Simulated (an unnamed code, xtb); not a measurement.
# Ligand exchange: CHClF2 + HI → CHF2I + HCl

Species: CHClF2 (difluorochloromethane) `FC(F)Cl`, singlet; HI (hydrogen iodide), singlet; CHF2I (difluoroiodomethane) `FC(F)I`, singlet; HCl (hydrogen chloride), singlet. The partners trade Cl for I: C–Cl and H–I bonds give way to C–I and H–Cl.

Shapes, held fixed at every level: PBE0-D4/def2-TZVP. Programs: unnamed code, xtb 6.7.1. The zero-point and thermal change to 298 K, harmonic and unscaled (PBE0-D4/def2-TZVP), is +1.8 kJ/mol.

```csv
level,kind,ΔH(298 K) (kJ/mol),less CCSD(T)/def2-TZVPP
GFN0-xTB,semi-empirical,+34.6,+28.2
HF/def2-TZVPP,Hartree–Fock,+17.8,+11.4
SPW92/def2-TZVPP,LDA,+8.6,+2.2
r2SCAN-D4/def2-TZVPP,meta-GGA,+5.2,-1.2
BHLYP-D4/def2-TZVPP,global hybrid,+7.9,+1.5
wB97M-V/def2-TZVPP,range-separated hybrid,+8.8,+2.4
B2PLYP/def2-TZVPP,double hybrid,+5.7,-0.7
CCSD(T)/def2-SVP,coupled cluster or CI,+21.0,+14.6
CCSD(T)/def2-TZVPP,coupled cluster or CI,+6.4,0.0
```

The highest level, CCSD(T)/def2-TZVPP, gives ΔH(298 K) = +6.4 kJ/mol; the levels span +5.2 to +34.6. The column of differences is taken from that level and isn't an error. No measured value is set beside it here. For atoms past krypton def2 sets carry core potentials with scalar relativity. Correlated rows may include outer-core shells of I, which these sets cover unevenly.

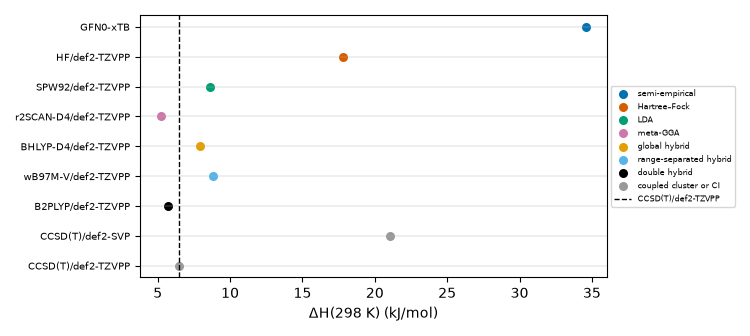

The values of the table, level by level.

Time and hardware: timed runs on various Arm Neoverse and Intel Xeon processors (where recorded). For example: PBE0-D4/def2-TZVP vibrational analysis in the unnamed code (4 runs, 2 to 5 atoms), 1.5 to 48 s each on 2 threads. Each time covers all that its run computed. Some hosts were shared, so the times are rough. The unnamed code was a development build.
